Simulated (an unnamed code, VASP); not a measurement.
# HfTe2 (1T-HfTe2 monolayer): VASP beside the unnamed code

Aim: how closely do two programs agree when they are given the same cell, functional and k mesh?

Main program and level: unnamed code; plane waves, with VASP 6.6.1 beside it; band structure at PBE with D3(BJ), spin-orbit coupling, single point at PBE with D3(BJ) and band structure at PBE with D3(BJ).

### Step 1. The starting structure

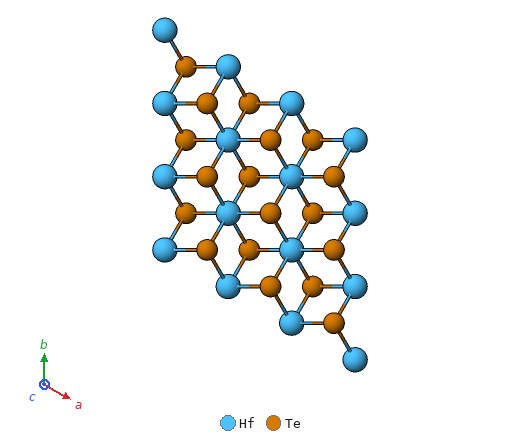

The cell as given, from above (hafnium blue, tellurium orange). 3×3×1 cells are drawn. Some periodic images of atoms are drawn too.

The cell holds 3 atoms: 1 Hf and 2 Te. Its edges and angles: a = 3.911 Å, b = 3.911 Å, c = 22.000 Å, α = 90.0°, β = 90.0°, γ = 120.0°. Vacuum lies along c.

As a file:

```xyz
3
Lattice="3.9109 0.0000 0.0000 -1.9554 3.3869 0.0000 0.0000 0.0000 22.0000" Properties=species:S:1:pos:R:3
Hf    0.0000    0.0000   11.0000
Te    0.0000    2.2579    9.2206
Te    1.9554    1.1290   12.7794
```

### Step 2. VASP: band structure, PBE with D3(BJ), spin-orbit coupling

Levels along a path test the potential and the projectors away from the mesh points.

Lines of VASP's logs that name or quote its potential files are left out.

Input file INCAR:

```
SYSTEM = HfTe2
PREC = Normal
ENCUT = 350
EDIFF = 1E-06
NELM = 120
ISMEAR = 0
SIGMA = 0.03
LREAL = .FALSE.
ALGO = Fast
GGA = PE
IVDW = 12
LNONCOLLINEAR = .TRUE.
MAGMOM = 0 0 0 0 0 0 0 0 0
NBANDS = 28
GGA_COMPAT = .FALSE.
LASPH = .TRUE.
LSORBIT = .TRUE.
LMAXMIX = 4
LWAVE = .FALSE.
LCHARG = .FALSE.
KPAR = 4
IDIPOL = 3
LDIPOL = .TRUE.
DIPOL = 0.5 0.5 0.5
```

Input file POSCAR:

```
HfTe2
1.0
    3.9108628569      0.0000000000      0.0000000000
   -1.9554314285      3.3869065848      0.0000000000
    0.0000000000      0.0000000000     22.0000000000
Hf Te
1 2
Direct
    0.0000000000      0.0000000000      0.5000000000
    0.3333333333      0.6666666667      0.4191187066
    0.6666666667      0.3333333333      0.5808812934
```

Input file KPOINTS:

```
Automatic mesh
0
Gamma
9 9 1
0 0 0
```

Input file KPOINTS_OPT:

```
Line mode
14
Line-mode
Reciprocal
  0.00000000   0.00000000   0.00000000 GAMMA
  0.50000000   0.00000000   0.00000000 M

  0.50000000   0.00000000   0.00000000 M
  0.33333333   0.33333333   0.00000000 K

  0.33333333   0.33333333   0.00000000 K
  0.00000000   0.00000000   0.00000000 GAMMA
```

Potentials, in the order of the species: Hf and Te (PBE family, release 64).

The run is started by

```console
$ mpirun -np 4 vasp_ncl
```

Numbers of over 12 decimals in the logs are rounded to 6 here.

The program printed:

```text
[banner, memory and clock lines left out]
running    4 mpi-ranks, on    1 nodes
 distrk:  each k-point on    1 cores,    4 groups
 distr:  one band on    1 cores,    1 groups

 POSCAR found type information on POSCAR HfTe
 POSCAR found :  2 types and       3 ions
 LDA part: xc-table for (Slater+PW92), standard interpolation
 POSCAR, INCAR and KPOINTS ok, starting setup
 FFT: planning ... GRIDC
 FFT: planning ... GRID_SOFT
 FFT: planning ... GRID
 WAVECAR not read
 entering main loop
       N       E                     dE             d eps       ncg     rms          rms(c)
DAV:   1     0.797707955681E+02    0.79771E+02   -0.37119E+03   672   0.578E+02
DAV:   2    -0.885175960329E+01   -0.88623E+02   -0.83089E+02  1048   0.124E+02
DAV:   3    -0.194630398840E+02   -0.10611E+02   -0.10433E+02   912   0.470E+01
DAV:   4    -0.199286868667E+02   -0.46565E+00   -0.46294E+00  1036   0.116E+01
DAV:   5    -0.199397749782E+02   -0.11088E-01   -0.11074E-01  1012   0.197E+00    0.122E+01
RMM:   6    -0.191104072470E+02    0.82937E+00   -0.13507E+00   720   0.489E+00    0.672E+00
RMM:   7    -0.190099120108E+02    0.10050E+00   -0.64260E-01   804   0.345E+00    0.336E+00
RMM:   8    -0.189883585911E+02    0.21553E-01   -0.10288E-01   874   0.150E+00    0.991E-01
RMM:   9    -0.189828990600E+02    0.54595E-02   -0.21340E-02   851   0.711E-01    0.414E-01
RMM:  10    -0.189829994589E+02   -0.10040E-03   -0.12418E-02   842   0.546E-01    0.243E-01
RMM:  11    -0.189806772400E+02    0.23222E-02   -0.47690E-03   811   0.324E-01    0.839E-02
RMM:  12    -0.189804517532E+02    0.22549E-03   -0.13095E-03   946   0.179E-01    0.734E-02
RMM:  13    -0.189804937438E+02   -0.41991E-04   -0.86890E-04   868   0.129E-01    0.357E-02
RMM:  14    -0.189806345041E+02   -0.14076E-03   -0.15196E-04   878   0.626E-02    0.204E-02
RMM:  15    -0.189809428526E+02   -0.30835E-03   -0.85510E-05   865   0.475E-02    0.159E-02
RMM:  16    -0.189810333105E+02   -0.90458E-04   -0.32042E-05   955   0.266E-02    0.716E-03
RMM:  17    -0.189811221938E+02   -0.88883E-04   -0.83487E-06   885   0.131E-02    0.398E-03
RMM:  18    -0.189812117465E+02   -0.89553E-04   -0.78412E-06   831   0.107E-02    0.215E-03
RMM:  19    -0.189812258062E+02   -0.14060E-04   -0.99342E-07   701   0.484E-03    0.133E-03
RMM:  20    -0.189812365118E+02   -0.10706E-04   -0.51019E-07   651   0.322E-03    0.140E-03
RMM:  21    -0.189812476910E+02   -0.11179E-04   -0.38628E-07   678   0.254E-03    0.122E-03
RMM:  22    -0.189812507650E+02   -0.30741E-05   -0.21720E-07   626   0.177E-03    0.879E-04
RMM:  23    -0.189812512430E+02   -0.47794E-06   -0.26607E-08   401   0.999E-04
   1 F= -.19894875E+02 E0= -.19893802E+02  d E =-.214622E-02  mag=    -0.0000     0.0000    -0.0000
 Start KPOINTS_OPT (optional k-point list driver)
k-point batch [1-12\42]
       N       E                     dE             ncg
DAV:   1    -0.571364975038E+02   -0.17340E+04      672
DAV:   2    -0.996795341018E+03   -0.93966E+03     1012
DAV:   3    -0.113278141911E+04   -0.13599E+03      936
DAV:   4    -0.113969942035E+04   -0.69180E+01     1088
DAV:   5    -0.113982379736E+04   -0.12438E+00     1048
DAV:   6    -0.113982761114E+04   -0.38138E-02     1072
DAV:   7    -0.113982771278E+04   -0.10164E-03     1052
DAV:   8    -0.113982771670E+04   -0.39181E-05      964
DAV:   9    -0.113982771685E+04   -0.15435E-06      708
[...]
k-point batch [37-42\42]
       N       E                     dE             ncg
DAV:   1     0.175594458794E+04   -0.24910E+03      336
DAV:   2     0.131085290468E+04   -0.44509E+03      492
DAV:   3     0.124072975486E+04   -0.70123E+02      468
DAV:   4     0.123709386368E+04   -0.36359E+01      528
DAV:   5     0.123702223551E+04   -0.71628E-01      532
DAV:   6     0.123701980946E+04   -0.24261E-02      520
DAV:   7     0.123701971737E+04   -0.92090E-04      540
DAV:   8     0.123701971212E+04   -0.52442E-05      536
DAV:   9     0.123701971199E+04   -0.13719E-06      404
```

From OUTCAR (step 2):

```text
ion  position               nearest neighbor table
   1  0.000  0.000  0.500-   2 2.87   3 2.87   3 2.87   2 2.87   3 2.87   2 2.87
   2  0.333  0.667  0.419-   1 2.87   1 2.87   1 2.87
   3  0.667  0.333  0.581-   1 2.87   1 2.87   1 2.87

  LATTYP: Found a hexagonal cell.
 ALAT       =     3.9108628569
 C/A-ratio  =     5.6253570644

 Subroutine GETGRP returns: Found 12 space group operations
 (whereof 12 operations were pure point group operations)

The static configuration has the point symmetry D_3d.

 Found     12 irreducible k-points:

   k-points           NKPTS =     12   k-points in BZ     NKDIM =     12   number of bands    NBANDS=     28

   dimension x,y,z NGX =    18 NGY =   18 NGZ =  108
   dimension x,y,z NGXF=    36 NGYF=   36 NGZF=  216

   ENCUT  =  350.0 eV  25.72 Ry    5.07 a.u.   5.97  5.97 33.56*2*pi/ulx,y,z

   NELECT =      16.0000    total number of electrons

 k-points in reciprocal lattice and weights: Automatic mesh
   0.00000000  0.00000000  0.00000000       0.012
   0.11111111  0.00000000  0.00000000       0.074
   0.22222222  0.00000000  0.00000000       0.074
   0.33333333  0.00000000  0.00000000       0.074
   0.44444444  0.00000000  0.00000000       0.074
   0.11111111  0.11111111  0.00000000       0.074
   0.22222222  0.11111111  0.00000000       0.148
   0.33333333  0.11111111  0.00000000       0.148
   0.44444444  0.11111111  0.00000000       0.074
   0.22222222  0.22222222  0.00000000       0.074
   0.33333333  0.22222222  0.00000000       0.148
   0.33333333  0.33333333  0.00000000       0.025

 dipolmoment           0.000000      0.000000     -0.000000 electrons x Angstroem

 average (electrostatic) potential at core
       1 -43.7309       2 -95.5003       3 -95.5003

 E-fermi :  -1.5367

 k-point     1 :       0.0000    0.0000    0.0000
  band No.  band energies     occupation
    ...
      8      -3.6323      1.00000
      9      -3.3969      1.00000
     10      -3.3969      1.00000
     11      -3.1609      1.00000
     12      -3.1609      1.00000
     13      -1.3303      0.00000
     14      -1.3303      0.00000
     15      -0.7186      0.00000
     16      -0.7186      0.00000
     17      -0.6929      0.00000
    ...

 k-point     2 :       0.1111    0.0000    0.0000
  band No.  band energies     occupation
    ...
     12      -2.8959      1.00000
     13      -2.2011      1.00000
     14      -2.2011      1.00000
     15      -1.5540      0.79264
     16      -1.5540      0.79264
     17      -0.6772      0.00000
     18      -0.6772      0.00000
     19      -0.0663      0.00000
     20      -0.0663      0.00000
     21       0.1630      0.00000
    ...

 k-point     3 :       0.2222    0.0000    0.0000
  band No.  band energies     occupation
    ...
     12      -3.4445      1.00000
     13      -2.6945      1.00000
     14      -2.6945      1.00000
     15      -2.0949      1.00000
     16      -2.0949      1.00000
     17      -1.0319      0.00000
     18      -1.0319      0.00000
     19       0.3885      0.00000
     20       0.3885      0.00000
     21       0.6259      0.00000
    ...

 Edisp (eV)   -0.91362

  Total      -0.13724    -0.13724     0.05299     0.00000     0.00000    -0.00000
  in kB      -0.75455    -0.75455     0.29136     0.00000     0.00000    -0.00000
  external pressure =       -0.41 kB  Pullay stress =        0.00 kB

  energy-cutoff  :      350.00
  volume of cell :      291.41
      direct lattice vectors                 reciprocal lattice vectors
     3.910862857  0.000000000  0.000000000     0.255698048  0.147627337  0.000000000
    -1.955431429  3.386906585  0.000000000     0.000000000  0.295254674  0.000000000
     0.000000000  0.000000000 22.000000000     0.000000000  0.000000000  0.045454545

 POSITION                                       TOTAL-FORCE (eV/Angst)
 -----------------------------------------------------------------------------------
      0.00000      0.00000     11.00000        -0.000000      0.000000      0.000000
     -0.00000      2.25794      9.22061         0.000000     -0.000000     -0.022947
      1.95543      1.12897     12.77939        -0.000000      0.000000      0.022947
 -----------------------------------------------------------------------------------
    total drift:                                0.000000      0.000000     -0.000000

  FREE ENERGIE OF THE ION-ELECTRON SYSTEM (eV)
  ---------------------------------------------------
  free  energy   TOTEN  =       -19.8948754377 eV

  energy  without entropy=      -19.8927292176  energy(sigma->0) =      -19.89380233

 vacuum level on the upper side and lower side of the slab         2.983         2.983

 Spin-Orbit-Coupling matrix elements
 Ion:    1  E_soc:     -0.1936187
 Ion:    2  E_soc:     -0.2083866
 Ion:    3  E_soc:     -0.2083866

[... 3 further parts left out ...]
```

(Part 1 of 2 ends here.)

[Lines on the potential files, build, host, timing and source positions are cut from VASP's logs without a mark.]

[Logs are printed without paths, hosts, clocks, repeated set-up lines and the standing remarks that a program may print on its own settings, such as how far it seeks lower states.]

[Hosts, paths, dates, database ids (printed as entryN), source tags and the programs' standing remarks are cut or masked in the printed files.]
